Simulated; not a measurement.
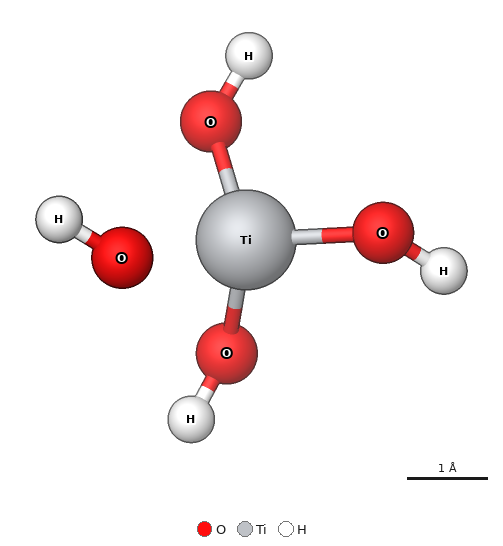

Fig. 1: The input geometry (ball-and-stick view, seen at a tilt). Sticks mark near contacts. Bond lengths as drawn: H–O 0.96 Å and O–Ti 1.80 Å.

## TiH$_{4}$O$_{4}$: single-point calculation

The run: single-point calculation of TiH$_{4}$O$_{4}$. Method and program: HF/3-21G, RHF.

A bond length was changed on purpose from its optimised value.

### Input
```yaml
crystal:
  periodic: [false, false, false]
  atoms:
    - {symbol: O, position_ang: [-0.187912, 1.902563, -1.909093]}
    - {symbol: Ti, position_ang: [0.000070, 0.000090, -0.000050]}
    - {symbol: O, position_ang: [1.651710, -0.715310, -0.066120]}
    - {symbol: O, position_ang: [-1.235630, -1.279200, -0.283830]}
    - {symbol: O, position_ang: [-0.290490, 0.726280, 1.622320]}
    - {symbol: H, position_ang: [-0.876132, 2.048123, -2.559273]}
    - {symbol: H, position_ang: [2.270980, -0.885970, 0.644480]}
    - {symbol: H, position_ang: [-1.123140, -2.176250, -0.600550]}
    - {symbol: H, position_ang: [-0.334770, 1.648010, 1.879390]}
basis:
  gaussian:
    orbitals: 3-21G-spherical.json
hamiltonian:
  xc: hf
accuracy: high
output:
  orbitals: {seedname: orbitals}
```

Run on 1 thread of Intel Xeon @ 2.50GHz (Skylake/Cascade Lake), 64 GiB of memory available, shared host.

Command:
```bash
dft run in.yaml --threads 1 --pin off --max-ram 3480MiB --events-out events.jsonl --progress --plain --runs-dir runs
```

### Log
```
Functional definition: HF
  name "HF"
  exchange = exact_x
  correlation = 0
1467 factors; integrals over basis functions are off by at most 1.4e-8 eV
mean field evaluation 1: about -31127.7765 eV, gradient 8.0e1 eV
mean field evaluation 2: about -31127.9960 eV, gradient 8.1e1 eV
mean field evaluation 4: about -31139.8642 eV, gradient 3.2e1 eV
mean field evaluation 8: about -31141.9048 eV, gradient 1.3e0 eV
mean field evaluation 16: about -31141.9711 eV, gradient 1.1e-4 eV
mean field -31141.97108346 eV, -1144.4463285311 hartree, gradient 6.7e-8 eV, S^2 0.000000; 0 other end points of the search recorded, 0 dependent functions left out
reference -31141.97108346 eV, -1144.4463285311 hartree; 29, 29 occupied and 42, 42 virtual orbitals, 1467 factors
Total energy: -31141.97108346 eV, -1144.4463285311 hartree
```

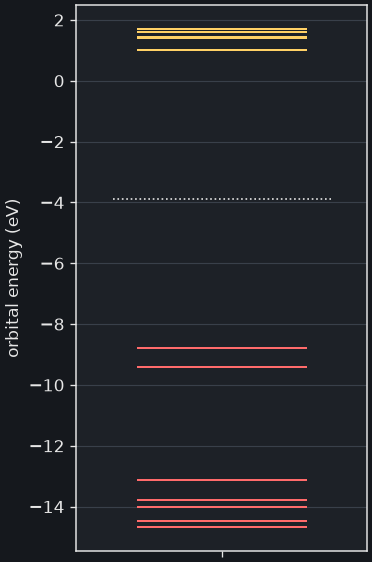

Fig. 2: Orbital energies near the frontier; the dotted line parts filled from empty levels, and levels within 0.02 eV of each other stand side by side. Highest filled −8.78 eV, lowest empty 1.02 eV, 9.80 eV apart.

### Summary

```csv
quantity,value
outcome,converged
total energy,−1144.446329 hartree
basis functions,71
SCF solution under orbital rotations,stable
HOMO,−8.78 eV
LUMO,1.02 eV
wall time,2.6 s
peak memory,0.19 GiB
```
